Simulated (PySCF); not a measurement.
# NMR shielding calculation, with input and output: C$_{6}$H$_{11}$F

- system: C$_{6}$H$_{11}$F
- method: GIAO PBE0/pcSseg-1 NMR shielding, non-relativistic, IEF-PCM water (PySCF 2.14.0)

The geometry comes from this level: PBE0-D3(BJ)/def2-SVP. Figures and captions count atoms from 1; the log counts them from 0 in places.

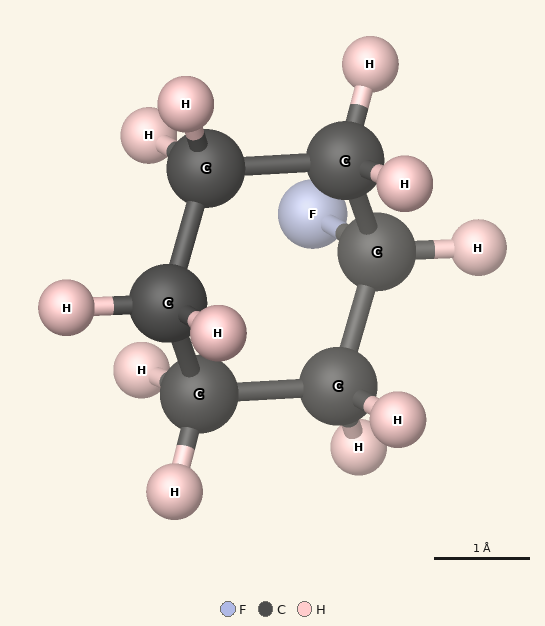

Figure 1. The input geometry (ball-and-stick view, seen at a tilt).

## The input
```
{"job": {"xc": "PBE0", "basis": "pcSseg-1", "solvent": "water", "kind": "nmr", "pop": false}, "charge": 0, "multiplicity": 1}
F     -0.324882    -1.510262    -1.558655
C     -0.411226    -1.387118    -0.177326
C     -1.432535    -0.310780     0.146394
C     -0.967814     1.062737    -0.327558
C      0.412311     1.405631     0.226181
C      1.431276     0.323708    -0.119883
C      0.968798    -1.049027     0.358301
H     -0.746828    -2.365145     0.209928
H     -1.587206    -0.304759     1.239394
H     -2.397193    -0.581532    -0.311091
H     -1.704123     1.830745    -0.042334
H     -0.927189     1.058621    -1.429733
H      0.349193     1.509195     1.325334
H      0.746494     2.382746    -0.158200
H      1.566304     0.287141    -1.213862
H      2.416035     0.563180     0.311442
H      0.923947    -1.073872     1.460961
H      1.675880    -1.834894     0.049054
```

The first line tells a small driver script what to run in PySCF; the rest is the geometry in Å.

Machine: 1 CPU thread, shared host.

Command:
```bash
OMP_NUM_THREADS=1 python <driver script> task.json out
```

## Output
```
coarse grid: 14424 points
cycle   1  E = -334.5951750140  dE =  6.981e-01  |g| = 5.349e-01  |ddm| = 3.578e+00
cycle   2  E = -334.5712873394  dE =  2.389e-02  |g| = 6.786e-01  |ddm| = 8.500e-01
cycle   3  E = -334.6533503969  dE = -8.206e-02  |g| = 4.843e-02  |ddm| = 4.808e-01
cycle   4  E = -334.6536417166  dE = -2.913e-04  |g| = 2.660e-02  |ddm| = 4.733e-02
cycle   5  E = -334.6537804741  dE = -1.388e-04  |g| = 5.600e-03  |ddm| = 2.344e-02
cycle   6  E = -334.6537868797  dE = -6.406e-06  |g| = 8.174e-04  |ddm| = 5.257e-03
final grid: 137944 points
cycle   7  E = -334.7031107172  dE = -4.324e-05  |g| = 9.989e-03  |ddm| = 2.835e-02
cycle   8  E = -334.7030942762  dE =  1.644e-05  |g| = 1.353e-02  |ddm| = 1.853e-02
cycle   9  E = -334.7031349120  dE = -4.064e-05  |g| = 8.698e-04  |ddm| = 1.021e-02
cycle  10  E = -334.7031350267  dE = -1.147e-07  |g| = 2.997e-04  |ddm| = 7.839e-04
cycle  11  E = -334.7031350403  dE = -1.362e-08  |g| = 4.288e-05  |ddm| = 2.143e-04
cycle  12  E = -334.7031350407  dE = -3.779e-10  |g| = 9.360e-06  |ddm| = 5.424e-05
```

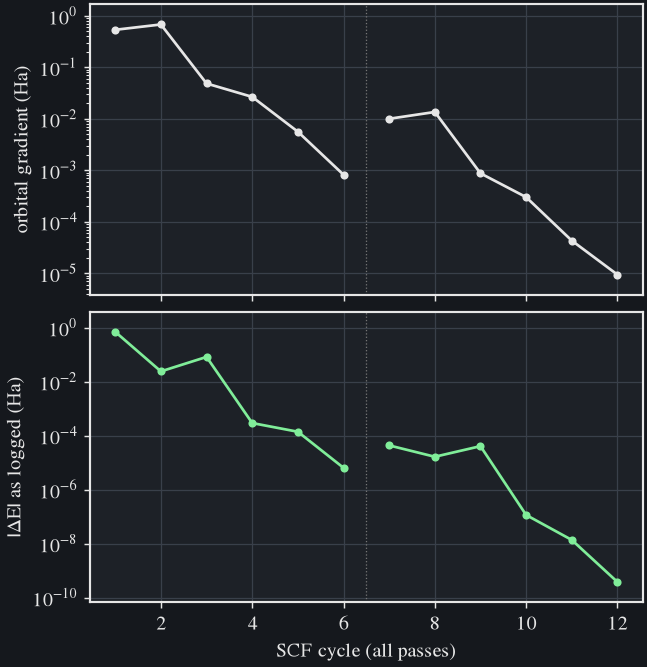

Figure 2. Convergence of the self-consistent field: orbital gradient and size of the energy change against the SCF cycle. The dotted line marks the change from a coarse to the final integration grid. The first 6 cycles use a coarse grid, the final grid takes over at cycle 7, and the field converges after 12 cycles in all.

```
converged SCF energy = -334.7031350407

GIAO shielding tensors (ppm)
atom      isotropic    diamagn.    paramagn.     s11        s22        s33       span
  0 F      396.247     476.978     -80.731    335.856    424.437    428.449     92.593
  1 C       95.178     243.158    -147.980     58.286     75.565    151.682     93.396
  2 C      151.718     247.730     -96.012    141.938    154.362    158.855     16.918
  3 C      162.222     246.131     -83.909    153.832    159.437    173.398     19.565
  4 C      157.062     246.255     -89.193    153.478    157.919    159.788      6.310
  5 C      162.256     246.151     -83.895    153.827    159.533    173.408     19.582
  6 C      151.672     247.739     -96.066    141.885    154.301    158.832     16.947
  7 H       26.464      28.971      -2.508     23.437     25.359     30.596      7.158
  8 H       29.888      30.094      -0.206     26.815     27.334     35.516      8.701
  9 H       29.373      29.108       0.264     25.172     27.180     35.766     10.594
 10 H       29.836      29.022       0.814     24.750     27.597     37.160     12.410
 11 H       29.683      30.130      -0.448     26.239     28.064     34.746      8.506
 12 H       30.025      29.977       0.048     26.163     28.162     35.751      9.588
 13 H       29.674      29.036       0.638     24.945     27.439     36.638     11.693
 14 H       29.682      30.141      -0.459     26.238     28.081     34.727      8.489
 15 H       29.840      29.033       0.807     24.749     27.602     37.168     12.419
 16 H       29.891      30.101      -0.210     26.828     27.330     35.514      8.686
 17 H       29.374      29.122       0.252     25.176     27.176     35.769     10.593
```

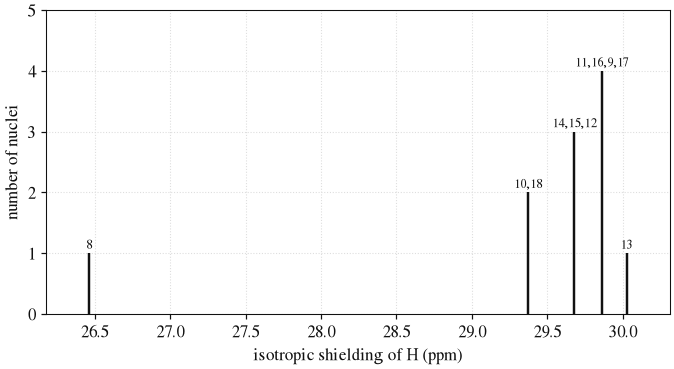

Figure 3. Isotropic shieldings of the hydrogen nuclei in this fixed geometry, labelled by atom number; shielding grows to the right, so chemical shift grows to the left. The least shielded is H8 (26.5 ppm), the most shielded H13 (30.0 ppm).

## Summary

| quantity | value |
| --- | --- |
| outcome | converged |
| total energy | −334.703135 hartree |
| HOMO | −8.37 eV |
| LUMO | 1.51 eV |
| dipole moment | 2.29 D |
| isotropic shielding, F | 396.2 ppm |
| isotropic shielding, C | 95.2 to 162.3 ppm |
| isotropic shielding, H | 26.5 to 30.0 ppm |
| wall time | 23 s |
| peak memory | 1.1 GiB |

Hardware used: one thread of Arm Neoverse V2. The machine was shared with other jobs.
